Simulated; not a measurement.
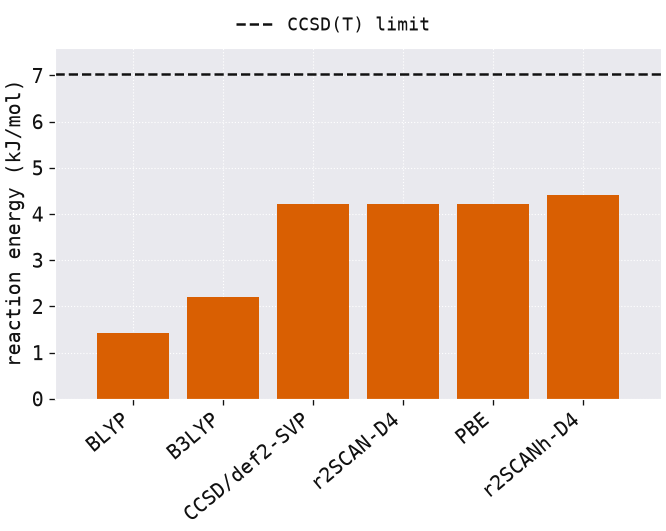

Electronic reaction energy of C₂H₅FS (CC(F)S) + HCl (Cl) → C₂H₄ClF (CC(F)Cl) + H₂S (S) (SMILES in brackets) at several levels (functionals in def2-TZVPP unless a basis is named), isolated molecules at PBE0-D4 triple-zeta geometries, minima by their frequencies, no zero-point or thermal terms. The line is frozen-core CCSD(T) at the basis limit (MP2 extrapolated from triple and quadruple zeta, plus CCSD(T) less MP2 in a smaller set). No dispersion term is added to BLYP, B3LYP and PBE. The distance of CCSD/def2-SVP to the limit includes basis error.

Which level comes closest to the line (CCSD(T) limit), and which misses most?

Answer. Closest r2SCANh-D4 (4.4 kJ/mol), against 7.0 kJ/mol; farthest BLYP (1.4 kJ/mol).

Give the values.

Answer.
```
        level  kJ/mol  less CCSD(T) limit
         BLYP     1.4                −5.6
        B3LYP     2.2                −4.8
CCSD/def2-SVP     4.2                −2.8
    r2SCAN-D4     4.2                −2.8
          PBE     4.2                −2.8
   r2SCANh-D4     4.4                −2.6
CCSD(T) limit     7.0                 0.0
```
